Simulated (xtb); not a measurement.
## Frequency calculation, with input and output: Al₂H₄F₂

System: Al₂H₄F₂.
Method: GFN2-xTB (xtb 6.7.1).

The geometry was optimised with GFN2-xTB.

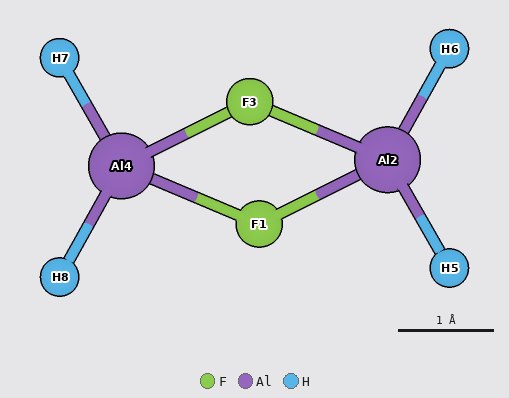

Fig. 1: The structure (ball-and-stick view, seen at a tilt; atoms are numbered from 1 in the order of the input). Sticks mark near contacts.

The input (struc.xyz)
```
8

F     -0.70813900     0.05442400     0.93186200
Al     0.11480800     1.39705500     0.00579700
F      0.70856100    -0.05425000    -0.93159200
Al    -0.11479000    -1.39712200    -0.00579200
H     -0.92744200     2.13951200    -0.82963700
H      1.26339600     1.95317300     0.84652500
H      0.92699400    -2.14013000     0.82966800
H     -1.26339900    -1.95265200    -0.84684200
```

File .CHRG
```
0
```

File .UHF
```
0
```

File xtb.inp
```
$hess
   sccacc=0.005
$end
```

Hardware: 1 thread of Intel Xeon @ 2.70GHz, 189 GiB of memory available, shared host.

Launched with:
```bash
xtb struc.xyz --hess --gfn 2 -I xtb.inp > out.txt 2> xtb.err
```

Output
```
* xtb version 6.7.1
   ID    Z sym.   atoms
    1    9 F      1, 3
    2   13 Al     2, 4
    3    1 H      5-8

           -------------------------------------------------
          |                Calculation Setup                |
           -------------------------------------------------

          program call               : xtb struc.xyz --hess --gfn 2 -I xtb.inp
          coordinate file            : struc.xyz
          omp threads                :                     1

           -------------------------------------------------
          |                 G F N 2 - x T B                 |
           -------------------------------------------------

      * Hamiltonian:
        H0-scaling (s, p, d)           1.850000    2.230000    2.230000
        zeta-weighting                 0.500000
      * Dispersion:
        s8                             2.700000
        a1                             0.520000
        a2                             5.000000
        s9                             5.000000
      * Repulsion:
        kExp                           1.500000    1.000000
        rExp                           1.000000
      * Coulomb:
        alpha                          2.000000
        third order                    shell-resolved
        anisotropic                    true
        a3                             3.000000
        a5                             4.000000
        cn-shift                       1.200000
        cn-exp                         4.000000
        max-rad                        5.000000

          ...................................................
          :                      SETUP                      :
          :.................................................:
          :  # basis functions                  32          :
          :  # atomic orbitals                  30          :
          :  # shells                           14          :
          :  # electrons                        24          :
          :  max. iterations                   250          :
          :  Hamiltonian                  GFN2-xTB          :
          :  restarted?                      false          :
          :  GBSA solvation                  false          :
          :  PC potential                    false          :
          :  electronic temp.          300.0000000     K    :
          :  accuracy                    1.0000000          :
          :  -> integral cutoff          0.2500000E+02      :
          :  -> integral neglect         0.1000000E-07      :
          :  -> SCF convergence          0.1000000E-05 Eh   :
          :  -> wf. convergence          0.1000000E-03 e    :
          :  Broyden damping             0.4000000          :
          :  net charge                          0          :
          :  unpaired electrons                  0          :
          ...................................................

 iter      E             dE          RMSdq      gap      omega  full diag
   1    -13.7746126 -0.137746E+02  0.170E+01    6.49       0.0  T
   2    -13.8811570 -0.106544E+00  0.129E+01    5.76       1.0  T
   3    -13.8717524  0.940462E-02  0.461E+00    5.25       1.0  T
   4    -13.9016042 -0.298518E-01  0.215E+00    5.93       1.0  T
   5    -13.9088286 -0.722437E-02  0.406E-01    5.68       1.0  T
   6    -13.9090956 -0.267025E-03  0.143E-01    5.72       1.0  T
   7    -13.9091211 -0.254260E-04  0.114E-01    5.69       1.0  T
   8    -13.9091362 -0.151166E-04  0.389E-03    5.70       9.1  T
   9    -13.9091362  0.101707E-07  0.458E-03    5.70       7.7  T
  10    -13.9091362 -0.222189E-07  0.185E-03    5.70      19.1  T
  11    -13.9091362 -0.521867E-08  0.363E-04    5.70      97.4  T
  12    -13.9091362  0.213927E-10  0.174E-04    5.70     202.7  T

   *** convergence criteria satisfied after 12 iterations ***

         #    Occupation            Energy/Eh            Energy/eV
      -------------------------------------------------------------
         1        2.0000           -0.8594579             -23.3870
       ...           ...                  ...                  ...
         6        2.0000           -0.5600282             -15.2391
         7        2.0000           -0.5546442             -15.0926
         8        2.0000           -0.5369097             -14.6101
         9        2.0000           -0.4988608             -13.5747
        10        2.0000           -0.4816380             -13.1060
        11        2.0000           -0.4228246             -11.5056
        12        2.0000           -0.4108501             -11.1798 (HOMO)
        13                         -0.2013391              -5.4787 (LUMO)
        14                         -0.1843047              -5.0152
        15                         -0.1804505              -4.9103
        16                         -0.1798000              -4.8926
        17                         -0.1738391              -4.7304
       ...                                ...                  ...
        30                          1.1821672              32.1684
      -------------------------------------------------------------
                  HL-Gap            0.2095110 Eh            5.7011 eV
             Fermi-level           -0.3060946 Eh           -8.3293 eV

 SCC (total)                   0 d,  0 h,  0 min,  0.009 sec
 SCC setup                      ...        0 min,  0.000 sec (  1.885%)
 Dispersion                     ...        0 min,  0.000 sec (  0.458%)
 classical contributions        ...        0 min,  0.000 sec (  0.259%)
 integral evaluation            ...        0 min,  0.001 sec ( 16.347%)
 iterations                     ...        0 min,  0.004 sec ( 49.763%)
 molecular gradient             ...        0 min,  0.003 sec ( 29.113%)
 printout                       ...        0 min,  0.000 sec (  2.023%)

         :::::::::::::::::::::::::::::::::::::::::::::::::::::
         ::                     SUMMARY                     ::
         :::::::::::::::::::::::::::::::::::::::::::::::::::::
         :: total energy             -13.865694823505 Eh    ::
         :: gradient norm              0.000052559103 Eh/a0 ::
         :: HOMO-LUMO gap              5.701084126213 eV    ::
         ::.................................................::
         :: SCC energy               -13.909135042351 Eh    ::
         :: -> isotropic ES            0.073282093094 Eh    ::
         :: -> anisotropic ES          0.006480609656 Eh    ::
         :: -> anisotropic XC         -0.006313460940 Eh    ::
         :: -> dispersion             -0.004149521144 Eh    ::
         :: repulsion energy           0.043440218845 Eh    ::
         :: add. restraining           0.000000000000 Eh    ::
         :: total charge              -0.000000000000 e     ::
         :::::::::::::::::::::::::::::::::::::::::::::::::::::

           -------------------------------------------------
          |                Numerical Hessian                |
           -------------------------------------------------
step length          :   0.00500
SCC accuracy         :   0.00500
Hessian scale factor :   1.00000
frozen atoms in %    :   0.00000    0
RMS gradient         :   0.00005
estimated CPU  time      0.01 min

writing file <hessian>.

 projected vibrational frequencies (cm⁻¹)
eigval :       -0.00    -0.00    -0.00    -0.00     0.00     0.00
eigval :       76.73   239.88   260.99   301.43   344.77   370.61
eigval :      378.17   455.34   463.58   486.60   544.60   670.76
eigval :      727.03   778.24  1857.57  1858.14  1867.41  1885.79
           -------------------------------------------------
          |                Property Printout                |
           -------------------------------------------------

    * Orbital Energies and Occupations

         #    Occupation            Energy/Eh            Energy/eV
      -------------------------------------------------------------
         1        2.0000           -0.8594577             -23.3870
         2        2.0000           -0.8575825             -23.3360
         3        2.0000           -0.5938580             -16.1597
         4        2.0000           -0.5799413             -15.7810
         5        2.0000           -0.5629219             -15.3179
         6        2.0000           -0.5600280             -15.2391
         7        2.0000           -0.5546439             -15.0926
         8        2.0000           -0.5369094             -14.6100
         9        2.0000           -0.4988600             -13.5747
        10        2.0000           -0.4816375             -13.1060
        11        2.0000           -0.4228245             -11.5056
        12        2.0000           -0.4108500             -11.1798 (HOMO)
        13                         -0.2013386              -5.4787 (LUMO)
        14                         -0.1843044              -5.0152
        15                         -0.1804499              -4.9103
        16                         -0.1797996              -4.8926
        17                         -0.1738387              -4.7304
        18                         -0.1424238              -3.8755
        19                         -0.0995757              -2.7096
        20                         -0.0992461              -2.7006
        21                         -0.0924121              -2.5147
        22                         -0.0133190              -0.3624
        23                          0.1333563               3.6288
       ...                                ...                  ...
        30                          1.1821675              32.1684
      -------------------------------------------------------------
                  HL-Gap            0.2095114 Eh            5.7011 eV
             Fermi-level           -0.3060943 Eh           -8.3293 eV

     #   Z          covCN         q      C6AA      α(0)
     1   9 F        1.334    -0.205    11.281     3.969
     2  13 Al       3.858     0.495    90.616    19.398
     3   9 F        1.334    -0.205    11.281     3.969
     4  13 Al       3.858     0.496    90.615    19.398
     5   1 H        0.885    -0.145     7.464     4.276
     6   1 H        0.885    -0.145     7.465     4.276
     7   1 H        0.885    -0.145     7.463     4.276
     8   1 H        0.885    -0.145     7.462     4.276

 Mol. C6AA /au·bohr⁶  :       1285.348498
 Mol. C8AA /au·bohr⁸  :      61416.674415
 Mol. α(0) /au        :         63.838052

Wiberg/Mayer (AO) data.
largest (>0.10) Wiberg bond orders for each atom

 ---------------------------------------------------------------------------
     #   Z sym  total        # sym  WBO       # sym  WBO       # sym  WBO
 ---------------------------------------------------------------------------
     1   9 F    1.404 --     2 Al   0.669     4 Al   0.669
     2  13 Al   3.220 --     6 H    0.891     5 H    0.891     3 F    0.669
                             1 F    0.669
     3   9 F    1.404 --     2 Al   0.669     4 Al   0.669
     4  13 Al   3.220 --     7 H    0.891     8 H    0.891     1 F    0.669
                             3 F    0.669
     5   1 H    0.979 --     2 Al   0.891
     6   1 H    0.979 --     2 Al   0.891
     7   1 H    0.979 --     4 Al   0.891
     8   1 H    0.979 --     4 Al   0.891
 ---------------------------------------------------------------------------

Topologies differ in total number of bonds
Writing topology from bond orders to xtbtopo.mol

molecular dipole:
                 x           y           z       tot (Debye)
 q only:       -0.000      -0.001      -0.000
   full:       -0.000      -0.001      -0.000       0.001
molecular quadrupole (traceless):
                xx          xy          yy          xz          yz          zz
 q only:       -0.974       0.186       1.192      -1.401       0.121      -0.218
  q+dip:        0.725      -0.175      -1.396       0.124      -0.019       0.671
   full:       -2.549       0.361       1.461      -6.659       0.548       1.088

           -------------------------------------------------
          |               Frequency Printout                |
           -------------------------------------------------
Molecule has the following symmetry elements: (i) 3*(C2) 3*(sigma)
It seems to be the D2h point group
 projected vibrational frequencies (cm⁻¹)
eigval :       -0.00    -0.00    -0.00    -0.00     0.00     0.00
eigval :       76.73   239.88   260.99   301.43   344.77   370.61
eigval :      378.17   455.34   463.58   486.60   544.60   670.76
eigval :      727.03   778.24  1857.57  1858.14  1867.41  1885.79
 reduced masses (amu)
   1: 21.23   2: 20.81   3: 22.59   4: 20.34   5: 22.39   6: 21.67   7: 16.14   8: 20.84
   9: 22.71  10:  1.01  11:  3.32  12: 18.15  13:  4.54  14:  6.64  15: 21.31  16: 20.30
  17:  4.07  18:  6.10  19:  2.64  20:  3.69  21:  1.31  22:  1.31  23:  2.38  24:  2.49
 IR intensities (km·mol⁻¹)
   1:  0.00   2:  0.00   3:  0.00   4:  0.00   5:  0.00   6:  0.00   7:  0.17   8:  0.00
   9:  0.00  10:  0.00  11:  0.00  12:  3.09  13:  0.00  14:149.51  15:203.86  16:  0.01
  17:  0.00  18:703.53  19:881.84  20:  0.00  21:  1.14  22: 75.96  23:  0.02  24:903.10
 Raman intensities (Ä⁴*amu⁻¹)
   1:  0.00   2:  0.00   3:  0.00   4:  0.00   5:  0.00   6:  0.00   7:  0.00   8:  0.00
   9:  0.00  10:  0.00  11:  0.00  12:  0.00  13:  0.00  14:  0.00  15:  0.00  16:  0.00
  17:  0.00  18:  0.00  19:  0.00  20:  0.00  21:  0.00  22:  0.00  23:  0.00  24:  0.00
 output can be read by thermo (or use thermo option).
 writing <g98.out> molden fake output.
 recommended (thermochemical) frequency scaling factor: 1.0
           -------------------------------------------------
          |             Thermodynamic Functions             |
           -------------------------------------------------

d2h symmetry found (for desy threshold:  0.10E+00) used in thermo

          ...................................................
          :                      SETUP                      :
          :.................................................:
          :  # frequencies                          18      :
          :  # imaginary freq.                       0      :
          :  linear?                             false      :
          :  only rotor calc.                    false      :
          :  symmetry                              d2h      :
          :  rotational number                       4      :
          :  scaling factor                  1.0000000      :
          :  rotor cutoff                   50.0000000 cm⁻¹ :
          :  imag. cutoff                  -20.0000000 cm⁻¹ :
          :.................................................:

    mode    ω/cm⁻¹     T·S(HO)/kcal·mol⁻¹    T·S(FR)/kcal·mol⁻¹   T·S(vib)
   ------------------------------------------------------------------------
       1     76.73    -1.18453 ( 84.72%)    -0.92916 ( 15.28%)    -1.14551
       2    239.88    -0.53780 ( 99.81%)    -0.59184 (  0.19%)    -0.53791
       3    260.99    -0.49349 ( 99.87%)    -0.56687 (  0.13%)    -0.49359
   ------------------------------------------------------------------------

   temp. (K)  partition function   enthalpy   heat capacity  entropy
                                   cal/mol     cal/K/mol   cal/K/mol   J/K/mol
 298.15  VIB   25.0                 2800.939     19.185     15.663
         ROT  0.224E+05              888.752      2.981     22.884
         INT  0.559E+06             3689.691     22.166     38.547
         TR   0.910E+27             1481.254      4.968     39.578
         TOT                        5170.9450    27.1338    78.1250   326.8752

       T/K    H(0)-H(T)+PV         H(T)/Eh          T*S/Eh         G(T)/Eh
   ------------------------------------------------------------------------
    298.15    0.824043E-02    0.391497E-01    0.371197E-01    0.203002E-02
   ------------------------------------------------------------------------

         :::::::::::::::::::::::::::::::::::::::::::::::::::::
         ::                  THERMODYNAMIC                  ::
         :::::::::::::::::::::::::::::::::::::::::::::::::::::
         :: total free energy         -13.863664806221 Eh   ::
         ::.................................................::
         :: total energy              -13.865694823537 Eh   ::
         :: zero point energy           0.030909318157 Eh   ::
         :: G(RRHO) w/o ZPVE           -0.028879300841 Eh   ::
         :: G(RRHO) contrib.            0.002030017316 Eh   ::
         :::::::::::::::::::::::::::::::::::::::::::::::::::::

           -------------------------------------------------
          | TOTAL ENERGY              -13.865694823537 Eh   |
          | TOTAL ENTHALPY            -13.826545079985 Eh   |
          | TOTAL FREE ENERGY         -13.863664806221 Eh   |
          | GRADIENT NORM               0.000052486172 Eh/α |
          | HOMO-LUMO GAP               5.701096454678 eV   |
           -------------------------------------------------

------------------------------------------------------------------------
------------------------------------------------------------------------
 total:
 *  cpu-time:     0 d,  0 h,  0 min,  0.370 sec
 * ratio c/w:     1.000 speedup
 SCF:
 *  cpu-time:     0 d,  0 h,  0 min,  0.009 sec
 * ratio c/w:     1.000 speedup
 analytical hessian:
 *  cpu-time:     0 d,  0 h,  0 min,  0.345 sec
 * ratio c/w:     1.000 speedup
```

File vibspectrum
```
$vibrational spectrum
#  mode     symmetry     wave number   IR intensity    selection rules
#                         cm**(-1)      (km*mol⁻¹)        IR
     1                      -0.00         0.00000          -
     2                      -0.00         0.00000          -
     3                      -0.00         0.00000          -
     4                      -0.00         0.00000          -
     5                       0.00         0.00000          -
     6                       0.00         0.00000          -
     7        a             76.73         0.17219         YES
     8        a            239.88         0.00003         NO
     9        a            260.99         0.00000         NO
    10        a            301.43         0.00001         NO
    11        a            344.77         0.00000         NO
    12        a            370.61         3.09280         YES
    13        a            378.17         0.00002         NO
    14        a            455.34       149.51340         YES
    15        a            463.58       203.85661         YES
    16        a            486.60         0.00649         NO
    17        a            544.60         0.00001         NO
    18        a            670.76       703.52767         YES
    19        a            727.03       881.84107         YES
    20        a            778.24         0.00027         NO
    21        a           1857.57         1.13758         YES
    22        a           1858.14        75.95642         YES
    23        a           1867.41         0.01515         YES
    24        a           1885.79       903.10034         YES
$end
```

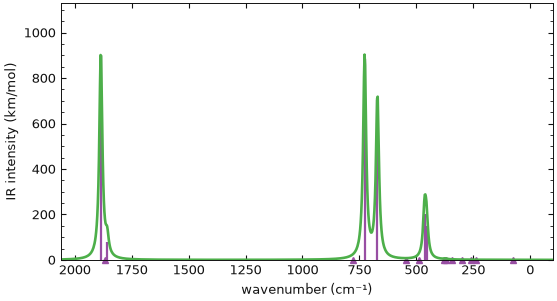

Fig. 2: Harmonic infrared spectrum, unscaled: sticks (degenerate modes added up, dark ones marked on the axis) with a Lorentzian envelope of 16 cm⁻¹ full width, scaled to the tallest stick. 18 modes from 77 to 1886 cm⁻¹, none imaginary. The strongest line is at 1886 cm⁻¹ (903 km/mol).

Summary

- outcome: converged
- electrons treated: 24
- total energy: −13.865695 hartree
- dispersion energy: −0.004150 hartree
- basis functions: 32
- HOMO: −11.18 eV
- LUMO: −5.48 eV
- zero-point energy: 0.030909 hartree
- dipole moment: 0.00 D
- wavenumbers, lowest and highest: 77 and 1886 cm⁻¹
- peak memory: 0.072 GiB
